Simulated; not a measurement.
# Nudged elastic band, with input and output: C₂H₁₀N₂Si (part 2 of 2)

Continued. System: C₂H₁₀N₂Si. Method: UKS PBE0/def2-SVP. It belongs to a series of runs on one base structure; here: band between the two ends.

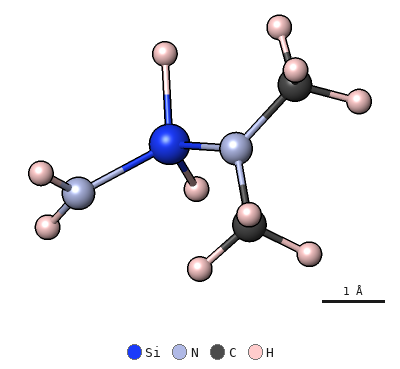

Fig. 1: The input geometry (ball-and-stick view, seen at a tilt).

The last band as extended XYZ, continued:
```
15
Properties=species:S:1:pos:R:3:forces:R:3 image=7 energy=-13078.18976
Si    0.1920    0.8206    2.1001   -0.0019   0.0096   0.0072
N     0.5008   -0.2035   -1.3328   -0.0068  -0.0063   0.0041
C    -0.4911   -1.1408   -1.7832   -0.0065   0.0019  -0.0068
C     0.2862    1.0303   -1.4966   -0.0010  -0.0113  -0.0030
H    -0.8984    1.5314    1.3415   -0.0070  -0.0021   0.0139
H    -0.1281    0.9809    3.5515   -0.0007  -0.0094   0.0112
H     1.4672    1.5297    1.7775   -0.0067   0.0138   0.0120
N     0.4117   -0.8613    1.7667    0.0164  -0.0053   0.0057
H    -0.6579   -1.9017   -1.0051   -0.0373   0.0115   0.0156
H    -1.4629   -0.6804   -2.0463   -0.0047   0.0129  -0.0402
H    -0.1059   -1.6771   -2.6659    0.0139  -0.0262   0.0084
H     1.0361    1.7625   -1.1654    0.0049  -0.0076   0.0013
H    -0.6386    1.4307   -1.9592    0.0069   0.0035  -0.0070
H    -0.2870   -1.5292    2.0725    0.0159  -0.0056  -0.0108
H     0.7758   -1.0921    0.8449    0.0145   0.0206  -0.0117
15
Properties=species:S:1:pos:R:3:forces:R:3 image=8 energy=-13078.24949
Si    0.1624    0.8054    2.2168   -0.0108   0.0470   0.0252
N     0.3980   -0.2468   -1.3333   -0.0326  -0.0208   0.0230
C    -0.6335   -1.1217   -1.8185    0.0135   0.0029  -0.0063
C     0.3448    0.9825   -1.6156    0.0253  -0.0011  -0.0201
H    -0.8723    1.5827    1.4638   -0.0012   0.0011   0.0039
H    -0.2268    0.7559    3.6599   -0.0003  -0.0096  -0.0041
H     1.4333    1.6049    2.1137   -0.0056   0.0024   0.0276
N     0.2484   -0.8171    1.6305   -0.0340   0.0007  -0.0281
H    -1.0714   -1.6579   -0.9614   -0.0162   0.0144   0.0002
H    -1.4405   -0.6044   -2.3724   -0.0005   0.0029  -0.0175
H    -0.1823   -1.8841   -2.4741   -0.0054  -0.0113   0.0073
H     1.1209    1.6626   -1.2364    0.0077  -0.0020  -0.0027
H    -0.4586    1.4286   -2.2345   -0.0091   0.0058  -0.0112
H     0.5353   -1.5519    2.2643    0.0581  -0.0317   0.0328
H     0.6422   -0.9387    0.6972    0.0112  -0.0008  -0.0299
15
Properties=species:S:1:pos:R:3:forces:R:3 image=10 energy=-13078.30853
Si    0.0741    0.6532    2.6598   -0.0015  -0.0054  -0.0111
N     0.2679   -0.0975   -1.4111   -0.0096   0.0093  -0.0274
C    -0.8193   -0.9876   -1.7124    0.0113   0.0095   0.0010
C     0.5326    0.8516   -2.1998    0.0053  -0.0128   0.0173
H    -1.0280    1.4618    2.0518   -0.0017   0.0021   0.0002
H    -0.3902    0.0768    3.9603   -0.0018  -0.0051   0.0057
H     1.1773    1.6204    2.9985    0.0052   0.0067   0.0021
N     0.4592   -0.6348    1.5773   -0.0001   0.0035   0.0132
H    -1.5009   -1.0239   -0.8480    0.0039  -0.0010  -0.0047
H    -1.3867   -0.7111   -2.6222    0.0009  -0.0049   0.0052
H    -0.4242   -2.0095   -1.8347   -0.0047   0.0079   0.0024
H     1.3615    1.5355   -1.9683   -0.0043  -0.0019  -0.0003
H    -0.0343    1.0411   -3.1331   -0.0022  -0.0055   0.0050
H     1.0933   -1.3606    1.8935   -0.0022  -0.0010  -0.0022
H     0.6177   -0.4153    0.5883    0.0014  -0.0014  -0.0064
```

This output came from the following input.

Input:
```yaml
crystal:
  periodic: [false, false, false]
  atoms:
    - { symbol: Si, position_ang: [0.02529, 0.203214, 1.315114] }
    - { symbol: "N", position_ang: [-0.047105, 0.253791, -0.416841] }
    - { symbol: C, position_ang: [-0.579722, -0.854071, -1.168657] }
    - { symbol: C, position_ang: [0.108156, 1.468495, -1.172008] }
    - { symbol: H, position_ang: [0.564222, 2.254966, -0.551303] }
    - { symbol: H, position_ang: [-1.288202, 0.242899, 2.044428] }
    - { symbol: H, position_ang: [0.794708, 1.438954, 1.67481] }
    - { symbol: "N", position_ang: [0.690261, -1.308844, 1.809072] }
    - { symbol: H, position_ang: [-0.605018, -1.75706, -0.540556] }
    - { symbol: H, position_ang: [-1.605796, -0.663875, -1.545356] }
    - { symbol: H, position_ang: [0.052784, -1.079397, -2.048955] }
    - { symbol: H, position_ang: [0.765954, 1.312365, -2.049138] }
    - { symbol: H, position_ang: [-0.854472, 1.86368, -1.556907] }
    - { symbol: H, position_ang: [0.347297, -1.779234, 2.637467] }
    - { symbol: H, position_ang: [1.631542, -1.595885, 1.568929] }
magnetization:
  spin_polarized: true
basis:
  gaussian: { orbitals: def2-SVP }
hamiltonian:
  xc: pbe0
neb:
  order_check: false
  images: 9
  f_tol: 0.05
  max_iterations: 60
  final_atoms:
    - { symbol: Si, position_ang: [0.07410138, 0.65321616, 2.65980791] }
    - { symbol: "N", position_ang: [0.2679398, -0.09748711, -1.41108168] }
    - { symbol: C, position_ang: [-0.81934443, -0.98761022, -1.71238037] }
    - { symbol: C, position_ang: [0.53260085, 0.8516478, -2.19978831] }
    - { symbol: H, position_ang: [-1.02804585, 1.46177318, 2.05179219] }
    - { symbol: H, position_ang: [-0.39018721, 0.07680179, 3.96026031] }
    - { symbol: H, position_ang: [1.17734892, 1.62037218, 2.99853447] }
    - { symbol: "N", position_ang: [0.45917615, -0.63484222, 1.57731964] }
    - { symbol: H, position_ang: [-1.50093187, -1.02387334, -0.84795532] }
    - { symbol: H, position_ang: [-1.38669875, -0.71114125, -2.62218111] }
    - { symbol: H, position_ang: [-0.42422137, -2.00946209, -1.83471309] }
    - { symbol: H, position_ang: [1.36146595, 1.53547641, -1.96828275] }
    - { symbol: H, position_ang: [-0.034257, 1.04108563, -3.1331] }
    - { symbol: H, position_ang: [1.09326922, -1.36064474, 1.89352744] }
    - { symbol: H, position_ang: [0.61768319, -0.41531419, 0.58833966] }
  initial_path:
    images:
      - { positions_ang: [[0.02529, 0.203214, 1.315114], [-0.047105, 0.253791, -0.416841], [-0.579722, -0.854071, -1.168657], [0.108156, 1.468495, -1.172008], [0.564222, 2.254966, -0.551303], [-1.288202, 0.242899, 2.044428], [0.794708, 1.438954, 1.67481], [0.690261, -1.308844, 1.809072], [-0.605018, -1.75706, -0.540556], [-1.605796, -0.663875, -1.545356], [0.052784, -1.079397, -2.048955], [0.765954, 1.312365, -2.049138], [-0.854472, 1.86368, -1.556907], [0.347297, -1.779234, 2.637467], [1.631542, -1.595885, 1.568929]] }
      - { positions_ang: [[0.07934295, 0.23120941, 1.29228213], [0.02845628, 0.19567822, -0.50939924], [-0.60039217, -0.87142852, -1.20710913], [0.10137712, 1.44001337, -1.16211751], [0.40958787, 2.16747431, -0.41230542], [-1.25517966, 0.29029, 1.93098922], [0.92327406, 1.39416616, 1.61600895], [0.69775722, -1.2475904, 1.88225095], [-0.59104698, -1.78845374, -0.61134643], [-1.62723102, -0.65299743, -1.46816249], [-0.07295158, -1.07546991, -2.12826074], [0.80563722, 1.42603339, -1.91963979], [-0.83931441, 1.80306598, -1.59684642], [0.29835751, -1.77755609, 2.58040039], [1.64222458, -1.53443674, 1.71335453]] }
      - { positions_ang: [[0.13339591, 0.25920482, 1.26945027], [0.10401757, 0.13756544, -0.60195748], [-0.62106234, -0.88878604, -1.24556125], [0.09459824, 1.41153173, -1.15222703], [0.25495375, 2.07998263, -0.27330784], [-1.22215732, 0.337681, 1.81755044], [1.05184013, 1.34937831, 1.55720791], [0.70525344, -1.18633681, 1.9554299], [-0.57707597, -1.81984749, -0.68213687], [-1.64866603, -0.64211987, -1.39096898], [-0.19868717, -1.07154283, -2.20756648], [0.84532045, 1.53970179, -1.79014158], [-0.82415681, 1.74245197, -1.63678585], [0.24941802, -1.77587818, 2.52333379], [1.65290715, -1.47298847, 1.85778006]] }
      - { positions_ang: [[0.18744886, 0.28720023, 1.2466184], [0.17957885, 0.07945265, -0.69451572], [-0.64173252, -0.90614356, -1.28401338], [0.08781936, 1.3830501, -1.14233654], [0.10031962, 1.99249094, -0.13431026], [-1.18913498, 0.385072, 1.70411166], [1.18040619, 1.30459047, 1.49840686], [0.71274965, -1.12508321, 2.02860885], [-0.56310495, -1.85124123, -0.7529273], [-1.67010105, -0.6312423, -1.31377547], [-0.32442275, -1.06761574, -2.28687222], [0.88500367, 1.65337018, -1.66064338], [-0.80899922, 1.68183795, -1.67672527], [0.20047853, -1.77420027, 2.46626718], [1.66358973, -1.41154021, 2.00220559]] }
      - { positions_ang: [[0.24150181, 0.31519564, 1.22378654], [0.25514014, 0.02133987, -0.78707396], [-0.66240269, -0.92350108, -1.3224655], [0.08104048, 1.35456846, -1.13244606], [-0.05431451, 1.90499926, 0.00468732], [-1.15611264, 0.432463, 1.59067289], [1.30897226, 1.25980263, 1.43960581], [0.72024587, -1.06382961, 2.1017878], [-0.54913394, -1.88263498, -0.82371774], [-1.69153607, -0.62036473, -1.23658196], [-0.45015833, -1.06368865, -2.36617796], [0.92468689, 1.76703857, -1.53114517], [-0.79384163, 1.62122393, -1.7166647], [0.15153904, -1.77252236, 2.40920058], [1.6742723, -1.35009195, 2.14663112]] }
      - { positions_ang: [[0.29555476, 0.34319105, 1.20095467], [0.33070142, -0.03677291, -0.8796322], [-0.68307286, -0.9408586, -1.36091763], [0.0742616, 1.32608683, -1.12255557], [-0.20894864, 1.81750757, 0.1436849], [-1.12309029, 0.47985399, 1.47723411], [1.43753832, 1.21501478, 1.38080477], [0.72774209, -1.00257602, 2.17496675], [-0.53516292, -1.91402872, -0.89450817], [-1.71297108, -0.60948716, -1.15938845], [-0.57589391, -1.05976157, -2.4454837], [0.96437011, 1.88070697, -1.40164696], [-0.77868403, 1.56060992, -1.75660412], [0.10259954, -1.77084445, 2.35213397], [1.68495488, -1.28864368, 2.29105665]] }
      - { positions_ang: [[0.25126409, 0.40519607, 1.49272532], [0.3181491, -0.04891575, -0.9859221], [-0.71032717, -0.95020893, -1.43121018], [0.16592945, 1.23119902, -1.33800212], [-0.37276808, 1.74636069, 0.52530636], [-0.97650968, 0.39924355, 1.97383935], [1.38550044, 1.29608626, 1.70435071], [0.6740289, -0.92902926, 2.05543733], [-0.72831671, -1.73599764, -0.8851976], [-1.64771662, -0.62981798, -1.45194698], [-0.54555941, -1.24970167, -2.32332958], [1.04378928, 1.81166085, -1.51497412], [-0.62979863, 1.45670506, -2.0319033], [0.30073348, -1.6888045, 2.26041267], [1.47150054, -1.11397778, 1.95051326]] }
      - { positions_ang: [[0.20697341, 0.46720109, 1.78449597], [0.30559678, -0.06105859, -1.09221199], [-0.73758149, -0.95955925, -1.50150273], [0.2575973, 1.13631122, -1.55344867], [-0.53658752, 1.67521382, 0.90692782], [-0.82992906, 0.31863311, 2.47044459], [1.33346256, 1.37715774, 2.02789665], [0.62031572, -0.8554825, 1.93590791], [-0.9214705, -1.55796657, -0.87588703], [-1.58246215, -0.6501488, -1.74450551], [-0.5152249, -1.43964178, -2.20117546], [1.12320845, 1.74261474, -1.62830128], [-0.48091322, 1.3528002, -2.30720247], [0.49886741, -1.60676456, 2.16869136], [1.25804621, -0.93931188, 1.60996986]] }
      - { positions_ang: [[0.16268274, 0.52920611, 2.07626661], [0.29304445, -0.07320143, -1.19850189], [-0.7648358, -0.96890957, -1.57179528], [0.34926515, 1.04142341, -1.76889521], [-0.70040696, 1.60406694, 1.28854928], [-0.68334844, 0.23802267, 2.96704983], [1.28142468, 1.45822922, 2.35144259], [0.56660253, -0.78193574, 1.81637848], [-1.11462429, -1.37993549, -0.86657646], [-1.51720768, -0.67047962, -2.03706405], [-0.48489039, -1.62958188, -2.07902133], [1.20262762, 1.67356863, -1.74162844], [-0.33202781, 1.24889535, -2.58250165], [0.69700135, -1.52472462, 2.07697005], [1.04459187, -0.76464598, 1.26942646]] }
      - { positions_ang: [[0.11839206, 0.59121113, 2.36803726], [0.28049213, -0.08534427, -1.30479178], [-0.79209011, -0.9782599, -1.64208782], [0.440933, 0.94653561, -1.98434176], [-0.8642264, 1.53292006, 1.67017074], [-0.53676782, 0.15741223, 3.46365507], [1.2293868, 1.5393007, 2.67498853], [0.51288934, -0.70838898, 1.69684906], [-1.30777808, -1.20190442, -0.85726589], [-1.45195322, -0.69081043, -2.32962258], [-0.45455588, -1.81952199, -1.95686721], [1.28204678, 1.60452252, -1.85495559], [-0.18314241, 1.14499049, -2.85780083], [0.89513528, -1.44268468, 1.98524875], [0.83113753, -0.58998009, 0.92888306]] }
      - { positions_ang: [[0.07410138, 0.65321616, 2.65980791], [0.2679398, -0.09748711, -1.41108168], [-0.81934443, -0.98761022, -1.71238037], [0.53260085, 0.8516478, -2.19978831], [-1.02804585, 1.46177318, 2.05179219], [-0.39018721, 0.07680179, 3.96026031], [1.17734892, 1.62037218, 2.99853447], [0.45917615, -0.63484222, 1.57731964], [-1.50093187, -1.02387334, -0.84795532], [-1.38669875, -0.71114125, -2.62218111], [-0.42422137, -2.00946209, -1.83471309], [1.36146595, 1.53547641, -1.96828275], [-0.034257, 1.04108563, -3.1331], [1.09326922, -1.36064474, 1.89352744], [0.61768319, -0.41531419, 0.58833966]] }
```

Run as:
```bash
dft run input.yaml --threads 4 --pin off --max-ram 5120MiB --backend cpu --events-out ev --progress --plain --runs-dir out
```

Summary:

- outcome: converged
- highest image above the start: 3.419 eV
- highest image above the end: 1.801 eV
- hardware: 4 threads of Arm Neoverse N1, 16 GiB of memory available, shared host
- wall time: 33 min (CPU time 2.1 h)
- peak memory: 0.45 GiB

Remarks:

Whether the highest image is a saddle point, and of what order, was not checked.
